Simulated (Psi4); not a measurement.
# BH2O (SMILES [BH]O): a chain of runs, part 2 of 2

Psi4 1.11.

## (4) The singlet cation: a geometry optimisation at SVWN-RPA/6-31+G(d) (density fitting, Cartesian functions) (run 3)

The input, bh2o.py:

```python
import psi4

psi4.set_memory(1600000000)
psi4.set_num_threads(1)
psi4.core.set_output_file('run.log', False)

mol = psi4.geometry("""
1 1
B
O 1 1.333554
H 1 1.211731 2 119.68574
H 2 0.977977 1 115.51393 3 179.99882
symmetry c1
""")

psi4.set_options({
    'basis': '6-31+G*',
})

E, wfn = psi4.optimize("SVWN", molecule=mol, return_wfn=True)
print(f'SVWN energy: {E:.10f} Eh')
mol.save_xyz_file('final.xyz', False)
```

Run with:

```sh
$ python bh2o.py
```

run.log (excerpt; [...] marks lines left out):

```text
[...]
  Running in c1 symmetry.
[...]
  Nuclear repulsion =   25.828474858203567
[...]
  Multiplicity = 1
[...]
  Nalpha       = 7
  Nbeta        = 7
[...]
    Number of basis functions: 42
[...]
   @DF-RKS iter   1:  -100.19147126161640    5.90478e-02   1.54831e-02 ADIIS/DIIS
[...]
   @DF-RKS iter  11:  -100.40975229981663   -3.97904e-13   6.45011e-09 DIIS
[...]
  @DF-RKS Final Energy:  -100.40975229981663
   => Energetics <=
    Nuclear Repulsion Energy =             27.0014454360613989
    One-Electron Energy =                -185.7637538133611201
    Two-Electron Energy =                  70.8176358366221166
    DFT Exchange-Correlation Energy =     -12.4650797591390319
    Empirical Dispersion Energy =           0.0000000000000000
    VV10 Nonlocal Energy =                  0.0000000000000000
    Total Energy =                       -100.4097522998166312
[...]
 Multipole Moments:
 ------------------------------------------------------------------------------------
     Multipole            Electronic (a.u.)      Nuclear  (a.u.)        Total (a.u.)
 ------------------------------------------------------------------------------------
 L = 1.  Multiply by 2.5417464519 to convert [e a0] to [Debye]
 Dipole X            :          0.0013381           -0.0012470            0.0000911
 Dipole Y            :          0.3526650           -0.3008258            0.0518393
 Dipole Z            :          0.0000000            0.0000000            0.0000000
 Magnitude           :                                                    0.0518393
[...]
  -Total Gradient:
     Atom            X                  Y                   Z
    ------   -----------------  -----------------  -----------------
       1        0.000063912484    -0.000301219530    -0.000000000373
       2       -0.000020850840     0.000400334108    -0.000000000169
       3       -0.000035479739     0.000066303834     0.000000000324
       4       -0.000007512270    -0.000149202927     0.000000000219
[...]
    Final optimized geometry and variables:
    Molecular point group: c1
    Full point group: Cs
    Geometry (in Angstrom), charge = 1, multiplicity = 1:
    B
    O             1    1.219773
    H             1    1.188944      2  179.934093
    H             2    0.982724      1  179.999427      3   -0.011338
[...]
```

The script printed:

```text
Some dependencies such as QCElemental have not yet finished migration to pydantic v2. If issues are encountered please downgrade pydantic or upgrade QCElemental as appropriate
	Change in internal coordinate of 7.53e-01 exceeds limit of 5.00e-01.
	Skipping Hessian update for step 1.
	Previous geometry is closer to target in internal coordinates, so using that one.

	Best geometry has RMS(Delta(q)) = 1.32e-10

	The following linear bends have been detected:
 L(2,1,3), missing.
	 l(2,1,3), missing.

AlgError: Exception created. Mesg: New linear angles
AlgError: Linear bends detected.
 L(2,1,3)
 l(2,1,3)
 Caught AlgError exception

 Erasing history.

	The following linear bends have been detected:
 L(1,2,4), missing.
	 l(1,2,4), missing.
	 L(2,1,3), already present.
	 l(2,1,3), already present.
	 L(2,1,3), already present.
	 l(2,1,3), already present.

AlgError: Exception created. Mesg: New linear angles
AlgError: Linear bends detected.
 L(1,2,4)
 l(1,2,4)
 Caught AlgError exception

 Erasing history.

Optimizer: Optimization complete!
SVWN energy: -100.4097522998 Eh
```

Wall time 7.2 s (1 thread of AMD EPYC 9R45 (Zen 5), shared host); peak memory 0.26 GiB.

Step by step:

```
step  energy from the first frame kept (eV)  largest force (eV/Å)
   0                                 0.0000                5.7559
   1                                -0.8473                2.9517
   2                                -1.2643                1.3439
   3                                -1.3638                0.6037
   4                                -1.3791                0.7148
   5                                -1.3987                0.7554
   6                                -1.4246                0.2095
   7                                -1.4280                0.1378
   8                                -1.4282                0.0343
   9                                -1.4283                0.0206
```

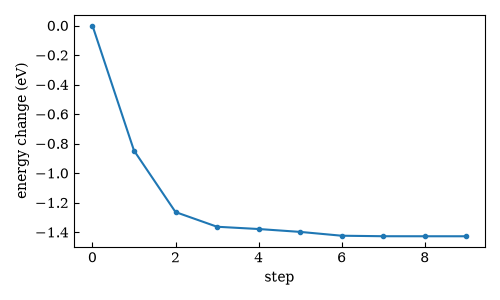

Energy along the run.

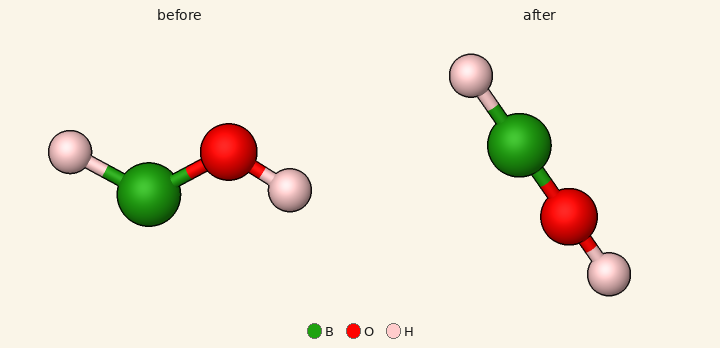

Before and after, at one scale.

After the run. Bond lengths: B1–O2 1.220 Å, B1–H3 1.189 Å, O2–H4 0.983 Å. Angles: B1–O2–H4 180.0°, O2–B1–H3 179.9°.

## (5) A single-point energy at USVWN-RPA/6-31+G(d) (density fitting, Cartesian functions) (run 4)

The input, input.dat:

```
memory 1.6 GB

molecule molecule1 {
  0 2
  B     -0.625822     0.060368    -0.257640
  O      0.559423     0.148967     0.016568
  H     -1.781410    -0.025129    -0.523900
  H      1.514327     0.220355     0.237494
  units angstrom
}

set {
  basis     6-31+G*
  reference uks
}

E, wfn = energy("svwn", return_wfn=True)
```

Run with:

```sh
$ psi4 input.dat output.dat -n 1
```

output.dat (excerpt; [...] marks lines left out):

```text
[...]
  Running in c1 symmetry.
[...]
  Nuclear repulsion =   27.001440609731002
[...]
  Multiplicity = 2
[...]
  Nalpha       = 8
  Nbeta        = 7
[...]
    Number of basis functions: 42
[...]
   @DF-UKS iter   1:  -100.34439655509803   -3.72326e-02   1.85687e-02 DIIS/ADIIS
[...]
   @DF-UKS iter  11:  -100.61537994255237   -1.97137e-09   2.18171e-07 DIIS
[...]
   @S^2 Observed:                7.516700857E-01
[...]
    Orbital Energies [Eh]
    ---------------------
    Alpha Occupied:
       1A    -18.720945     2A     -6.499292     3A     -1.016468
       4A     -0.650974     5A     -0.412801     6A     -0.411421
       7A     -0.406466     8A     -0.077613
    Alpha Virtual:
       9A     -0.072190    10A     -0.066604    11A      0.002196
      12A      0.021500    13A      0.025295    14A      0.031616
      15A      0.074934    16A      0.144380    17A      0.145861
      18A      0.188775    19A      0.247061    20A      0.438528
      21A      0.440298    22A      0.447850    23A      0.521171
      24A      0.776866    25A      0.979714    26A      1.018115
[...]
  @DF-UKS Final Energy:  -100.61537994255237
   => Energetics <=
    Nuclear Repulsion Energy =             27.0014406097310022
    One-Electron Energy =                -190.1850383451042035
    Two-Electron Energy =                  75.3220190627002211
    DFT Exchange-Correlation Energy =     -12.7538012698793732
    Empirical Dispersion Energy =           0.0000000000000000
    VV10 Nonlocal Energy =                  0.0000000000000000
    Total Energy =                       -100.6153799425523658
[...]
 Multipole Moments:
 ------------------------------------------------------------------------------------
     Multipole            Electronic (a.u.)      Nuclear  (a.u.)        Total (a.u.)
 ------------------------------------------------------------------------------------
 L = 1.  Multiply by 2.5417464519 to convert [e a0] to [Debye]
 Dipole X            :          0.8847694            0.2920371            1.1768065
 Dipole Y            :          0.0693808            0.0226382            0.0920190
 Dipole Z            :          0.2086738            0.0685540            0.2772278
 Magnitude           :                                                    1.2125165
[...]
```

Run time: 1.7 s. Hardware: 1 thread of AMD EPYC 9R45 (Zen 5), shared host; peak memory 0.22 GiB.

## (6) Outcome

The summary covers parts 1 to 2.

```
                                                               quantity          value
                      run 1, USVWN-RPA/6-31+G*: total energy at the end  -100.68159 Eh
                                run 1, USVWN-RPA/6-31+G*: dipole moment         1.58 D
           run 1, USVWN-RPA/6-31+G*: HOMO energy (highest over α and β)       -4.72 eV
            run 1, USVWN-RPA/6-31+G*: LUMO energy (lowest over α and β)       -3.01 eV
                                         run 1, USVWN-RPA/6-31+G*: ⟨S²⟩          0.751
                                    singlet cation, run 2: total energy  -100.35726 Eh
                                     singlet cation, run 2: HOMO energy      -18.30 eV
                                     singlet cation, run 2: LUMO energy      -12.91 eV
                                   singlet cation, run 2: HOMO–LUMO gap        5.39 eV
                         singlet cation, run 3: total energy at the end  -100.40975 Eh
                                     singlet cation, run 3: HOMO energy      -18.99 eV
                                     singlet cation, run 3: LUMO energy       -9.45 eV
                                   singlet cation, run 3: HOMO–LUMO gap        9.55 eV
                                 run 4, USVWN-RPA/6-31+G*: total energy  -100.61538 Eh
                                run 4, USVWN-RPA/6-31+G*: dipole moment         3.08 D
           run 4, USVWN-RPA/6-31+G*: HOMO energy (highest over α and β)       -2.11 eV
            run 4, USVWN-RPA/6-31+G*: LUMO energy (lowest over α and β)       -1.96 eV
                                         run 4, USVWN-RPA/6-31+G*: ⟨S²⟩          0.752
adiabatic ionisation energy (to the singlet cation, no zero-point term)       7.397 eV
```

The adiabatic ionisation energy (to the singlet cation, no zero-point term) is 7.40 eV (714 kJ/mol). The optimisation (run 1, USVWN-RPA/6-31+G*) took 4 steps and changed the energy by -0.009 eV. The optimisation (singlet cation, run 3) took 10 steps and changed the energy by -1.428 eV.
